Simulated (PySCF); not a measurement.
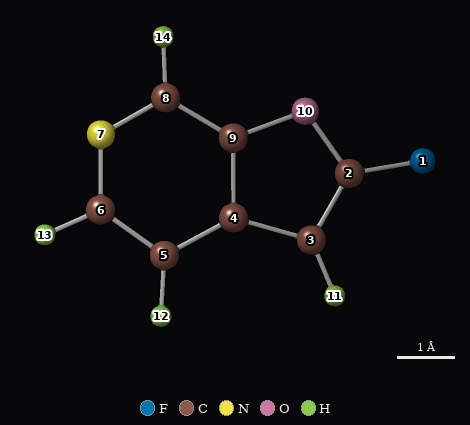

**Figure 1.** The structure (ball-and-stick view, seen on its broad side; atoms are numbered from 1 in the order of the input). Bond lengths as drawn: C–C 1.35 to 1.43 Å, C–F 1.32 Å, C–H 1.07 to 1.08 Å, C–N 1.32 to 1.33 Å and C–O 1.34 to 1.36 Å.

## Run report: C7H4FNO, excited-state calculation

C7H4FNO, SMILES Fc1cc2ccncc2o1, computed with TDDFT PBE0/def2-SVPD, vertical, gas phase, core orbitals frozen in the response (PySCF 2.14.0).

The geometry comes from this level: GFN2-xTB.

The input
```
{"job": {"kind": "uv", "xc": "PBE0", "basis": "def2-SVPD", "nstates": 6, "ntriplets": 2}, "charge": 0, "multiplicity": 1}
F     -3.559297     0.564706    -0.203778
C     -2.265274     0.308129    -0.130190
C     -1.624556    -0.880996    -0.077402
C     -0.239105    -0.533568    -0.006915
C      0.967649    -1.225602     0.070295
C      2.115174    -0.457894     0.121768
N      2.140178     0.872577     0.102300
C      1.013028     1.548711     0.029664
C     -0.198754     0.878133    -0.026094
O     -1.461034     1.382730    -0.102460
H     -2.061978    -1.856154    -0.087054
H      1.002228    -2.302848     0.088605
H      3.088557    -0.924835     0.182874
H      1.082504     2.626439     0.016222
```

The first line tells a small driver script what to run in PySCF; the rest is the geometry in Å.

Machine: 1 CPU thread, shared host.

Launched with:
```bash
OMP_NUM_THREADS=1 python <driver script> task.json out
```

The program's output
```
coarse grid: 13320 points
cycle   1  E = -497.8935167233  dE =  2.246e+00  |g| = 6.523e-01  |ddm| = 1.103e+01
cycle   2  E = -497.7693676931  dE =  1.241e-01  |g| = 1.003e+00  |ddm| = 6.086e+00
cycle   3  E = -497.9831126189  dE = -2.137e-01  |g| = 1.226e-01  |ddm| = 4.617e+00
cycle   4  E = -497.9856351619  dE = -2.523e-03  |g| = 7.565e-02  |ddm| = 7.183e-01
cycle   5  E = -497.9869133027  dE = -1.278e-03  |g| = 1.427e-02  |ddm| = 3.816e-01
cycle   6  E = -497.9869554049  dE = -4.210e-05  |g| = 4.634e-03  |ddm| = 4.966e-02
cycle   7  E = -497.9869597394  dE = -4.335e-06  |g| = 1.230e-03  |ddm| = 1.092e-02
final grid: 133752 points
cycle   8  E = -498.0597617435  dE = -3.605e-05  |g| = 9.918e-03  |ddm| = 2.590e-01
cycle   9  E = -498.0597301702  dE =  3.157e-05  |g| = 1.620e-02  |ddm| = 7.636e-02
cycle  10  E = -498.0597809228  dE = -5.075e-05  |g| = 1.672e-03  |ddm| = 3.657e-02
cycle  11  E = -498.0597816138  dE = -6.910e-07  |g| = 4.549e-04  |ddm| = 5.605e-03
cycle  12  E = -498.0597816601  dE = -4.630e-08  |g| = 1.273e-04  |ddm| = 1.405e-03
cycle  13  E = -498.0597816640  dE = -3.912e-09  |g| = 4.128e-05  |ddm| = 5.015e-04
cycle  14  E = -498.0597816644  dE = -3.994e-10  |g| = 1.632e-05  |ddm| = 2.400e-04
```

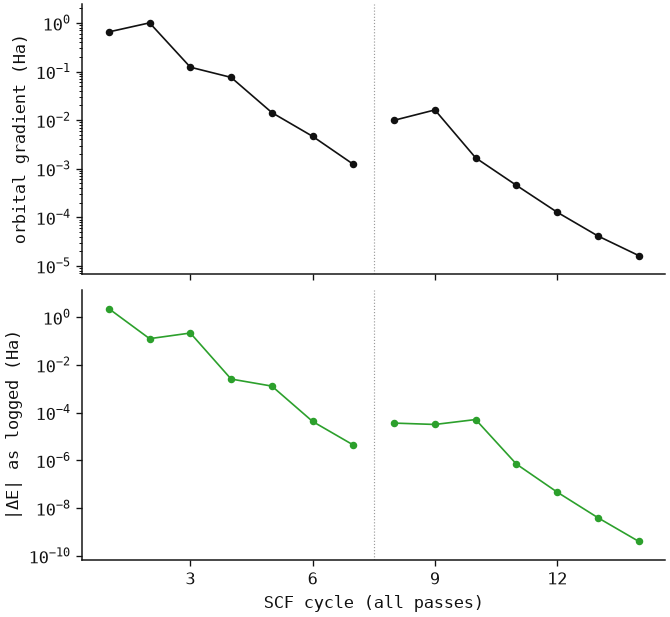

**Figure 2.** Convergence of the self-consistent field: orbital gradient and size of the energy change against the SCF cycle. The dotted line marks the change from a coarse to the final integration grid. The first 7 cycles use a coarse grid, the final grid takes over at cycle 8, and the field converges after 14 cycles in all.

```
converged SCF energy = -498.0597816644

Static polarisability (au): isotropic 86.227, principal 48.886 91.025 118.771

Singlet excitations
state   eV       nm        f      main configurations
  1   4.8491    255.7   0.00227   H-1->L 0.97
  2   5.3052    233.7   0.01495   H-2->L 0.60, H->L+1 0.38
  3   5.4754    226.4   0.09607   H->L 0.51, H-1->L+1 0.41
  4   5.4759    226.4   0.06891   H-1->L+1 0.57, H->L 0.37
  5   6.3032    196.7   0.17870   H->L+1 0.54, H-2->L 0.30
  6   6.6866    185.4   0.00368   H->L+2 0.97

Triplet excitations (Tamm-Dancoff, eV): 3.8321 4.2552
```

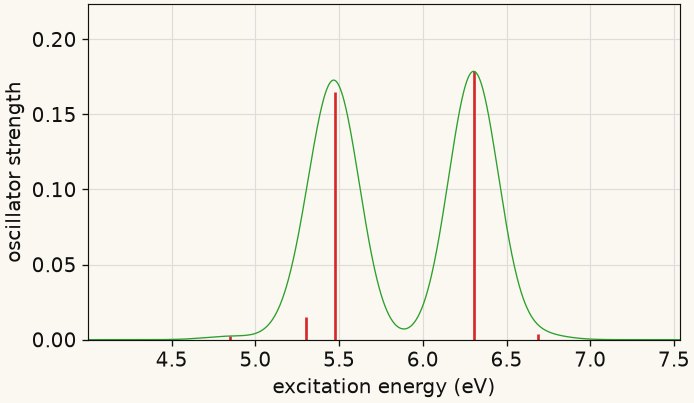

**Figure 3.** Computed excitations as sticks (degenerate states added up, dark ones marked on the axis), with a Gaussian envelope of 0.35 eV full width at half maximum, scaled to the tallest. Of the 6 states the lowest lies at 4.85 eV (f = 0.002); the strongest line is at 6.30 eV, or 197 nm (f = 0.179).

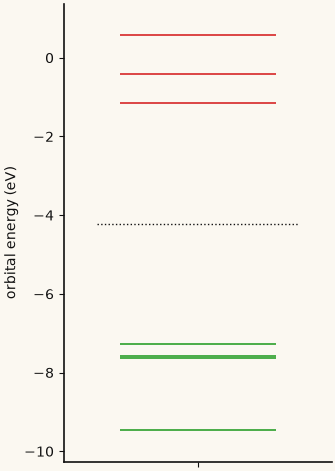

**Figure 4.** Orbital energies near the frontier; the dotted line parts filled from empty levels, and levels within 0.02 eV of each other stand side by side. Highest filled −7.28 eV, lowest empty −1.16 eV, 6.12 eV apart.

Key numbers

- outcome: converged
- total energy: −498.059782 hartree
- HOMO: −7.28 eV
- LUMO: −1.16 eV
- dipole moment: 2.20 D
- mean polarisability: 86.23 a.u.
- lowest singlet excitation: 4.85 eV
- wall time: 78 s
- peak memory: 0.93 GiB

Hardware: one thread of Arm Neoverse N1. The machine was shared with other jobs.
